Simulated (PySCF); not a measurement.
**C$_{3}$H$_{7}$FGeO$_{2}$: density, localisation and related maps**

```xyz
14

F    -2.3257    0.7860    1.2391
C    -1.8503   -0.1196    0.3246
C    -0.3518   -0.2563    0.4788
C     0.3929    1.0763    0.3020
O     1.7349    0.8044   -0.0410
Ge    1.7779   -0.7239   -0.9652
O     0.0995   -1.1606   -0.5099
H    -2.3420   -1.0927    0.4835
H    -2.0841    0.2322   -0.6952
H    -0.1299   -0.6577    1.4883
H    -0.1006    1.6725   -0.4926
H     0.3683    1.6661    1.2303
H     2.8475   -1.6565   -0.3825
H     1.8584   -0.5440   -2.4881
```

Geometry: PBE0-D3(BJ)/def2-SVP.

Method: CAM-B3LYP/def2-SVPD, SCF density, gas phase (PySCF).

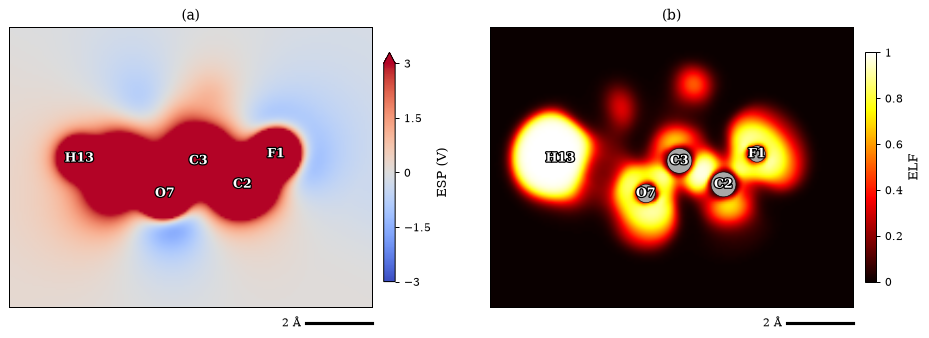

Figure 1. (a) electrostatic potential; (b) ELF on the plane of atoms F1, C2 and C3. Grey discs cover the atomic cores in the ELF map.

### Interpret the plot.

The section cuts through F, C, O and H sites.
C–F (1.37 Å): the ELF peaks at about 0.85 between the atoms, as expected for a polar covalent bond.
C–O (1.41 Å): the ELF peaks at about 0.90 between the atoms (a polar covalent bond).
C–C (1.51 Å): the ELF peaks at about 1 between the atoms; a covalent bond.
The ELF also peaks beside O7 and F1, away from the bonds: lone-pair regions.
In this plane, outside the dense part of the molecule, the potential is most negative (−1.5 V) near O7.

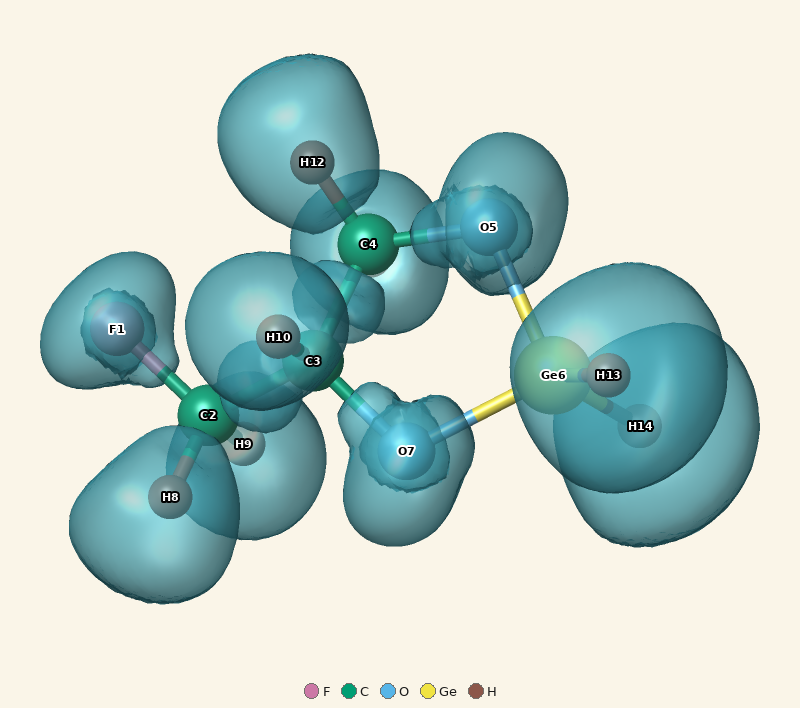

Figure 2. Isosurface of the electron localisation function at 0.75 (cyan), seen at an oblique angle. Only the valence region is drawn (cores and ρ < 0.01 e/Å³ removed).

### Identify the bonds, lone pairs and shells in this picture.

The ELF exceeds this value in two regions between bonded C–C atoms (shared pairs), seven regions around hydrogen nuclei, one region on F in which the atom's valence shell and bonds are merged and two regions on O in which the atom's valence shell and bonds are merged.

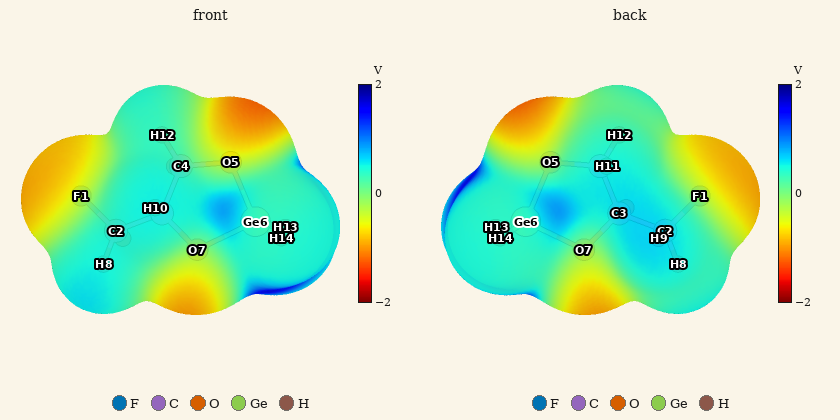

Figure 3. The electrostatic potential painted on the density surface at 0.001 e/bohr³, seen from the front and from behind; red is negative and blue positive.

### Describe the electrostatic potential map.

The most negative region (about −1.2 V) lies over O5, the most positive (about +1.6 V) over Ge6. O5 is a likely acceptor of a hydrogen bond.

### How polar is the molecule by this calculation?

Its dipole moment is 1.99 D.

Timing: the TDDFT CAM-B3LYP/def2-SVPD run behind this (14 atoms in its input) took 4.6 min (wall time) on one thread of Arm Neoverse V1, with a peak memory of 1.1 GiB. The host was shared with other jobs.
